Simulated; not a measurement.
# Si_C in SiC: formation energy and charge states

Si on a C site (Si_C) in SiC (F4̄3m), in a supercell of 54 atoms. The energies are r²SCAN results of an electronic-structure code. Zero on the horizontal axis is the valence edge.

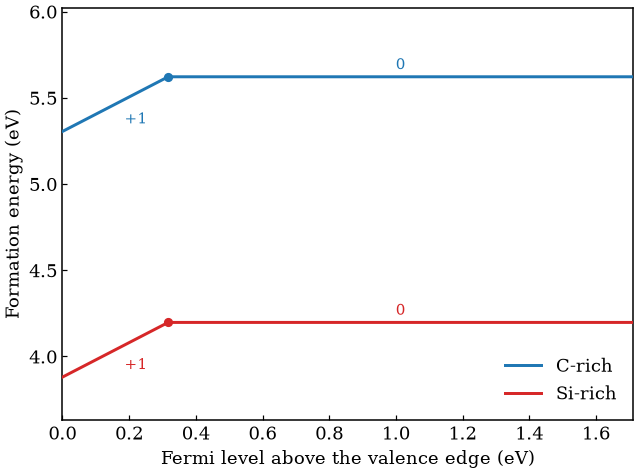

As the Fermi level rises through the gap, the lowest state goes +1 → 0. The transition level is ε(+1/0) = 0.32 eV above the valence edge. Going from C-rich to Si-rich conditions lowers all formation energies by 1.42 eV and leaves the transition levels where they are. Each limit is set by that element alone; where another compound of these elements is stable, the true range is narrower. Charge states from +2 to −2 were run. In charge states +2, −1 and −2 carriers would sit in a band of the host, so they are left out. The corrections for finite cell size reach 0.34 eV. The gap is 1.71 eV in r²SCAN, as a rule still less than the measured one.

Values given without a source come from calculations.

Measured cost of this study's runs, whether or not they are used above, all on 4 threads of Arm Neoverse V1, shared host:

| run | level | formula | atoms | charge | k-mesh | cutoff | runs | wall time |
| --- | --- | --- | --- | --- | --- | --- | --- | --- |
| relaxation of atoms | r2SCAN | Si14C13 | 54 | -2 to +2 | 2×2×2 | 500 eV | 3 | 2 to 4.2 min each |
| relaxation of atoms | r2SCAN, spin-polarised | Si14C13 | 54 | -2 to +2 | 2×2×2 | 500 eV | 4 | 6.2 to 7.8 min each |
| relaxation of atoms | r2SCAN | SiC | 2 | 0 | 6×6×6 | 500 eV | 1 | 1.2 s |
| SCF, from a saved state | r2SCAN | Si14C13 | 54 | -2 to +2 | 2×2×2 | 500 eV | 9 | 22 to 40 s each |
| SCF and fields at the nuclei, from a saved state | r2SCAN, spin-polarised | Si14C13 | 54 | -2 to +2 | 2×2×2 | 500 eV | 4 | 52 to 61 s each |
| SCF and bands | r2SCAN | SiC | 2 | 0 | 6×6×6 | 500 eV | 1 | 1.8 s |
| place-levels (post-processing) | r2SCAN | Si14C13 | 54 | 0 | – | – | 1 | 0.83 s |

Each time is that of one step. Some steps read the files of earlier runs, which need not all be listed here.
